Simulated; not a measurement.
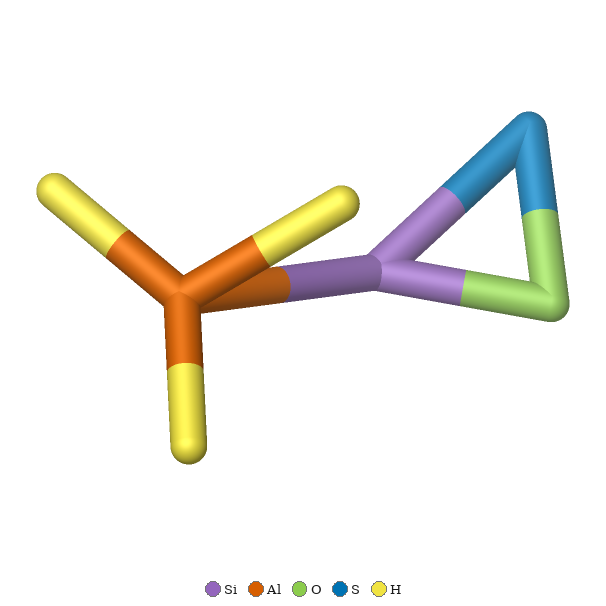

The computed structure is the end point of a PBE0-D4/def2-TZVP optimisation. No frequency run is at hand to confirm it as a minimum. Method: RKS r2SCAN-D4/def2-TZVPP.

> Give the dispersion correction at this level.

−4.1 kJ/mol.

The r2SCAN-D4/def2-TZVPP run behind this (7 atoms in its input) took 2.9 s of wall time on 2 threads of Intel Xeon 6975P-C. The host was shared with other jobs. The program was a development build.
